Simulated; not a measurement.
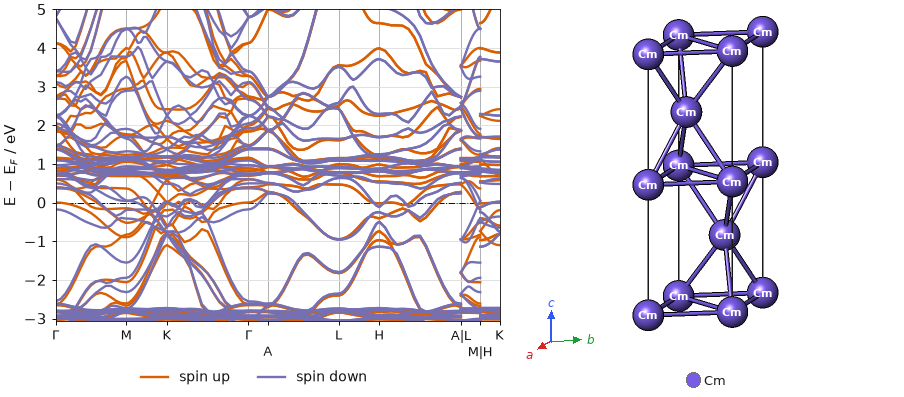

Band structure, beside the structure. Energies are counted from the Fermi level.

Structure: Cm, space group P6_3/mmc (No. 194), 4 atoms in the cell, dhcp type; a = 3.54 Å, b = 3.54 Å, c = 11.19 Å, α = 90.00°, β = 90.00°, γ = 120.00°.

Level of theory: DFT PBE, scalar-relativistic, plane waves, PAW, spin-polarised, 14×14×4 k mesh, Gaussian smearing of 0.05 eV.

Question: Does this material conduct, going by its bands?

Answer: A metal: 4 spin-up and 4 spin-down bands cross the Fermi level along this path.

Question: Are there flat bands near the Fermi level?

Answer: 11 bands within 1.5 eV of the Fermi level are narrower than 0.3 eV along the path; they lie between 0.6 and 1.2 eV and signal localised states.

The run may have settled in a state above the lowest, so this need not be the ground state. Spin-orbit coupling is left out, which matters for Cm.

A run of the calculation behind this (4 atoms in its input, 2 SCF iterations) took 56 s (wall time) on 8 threads (processor not recorded). The program was a development build.
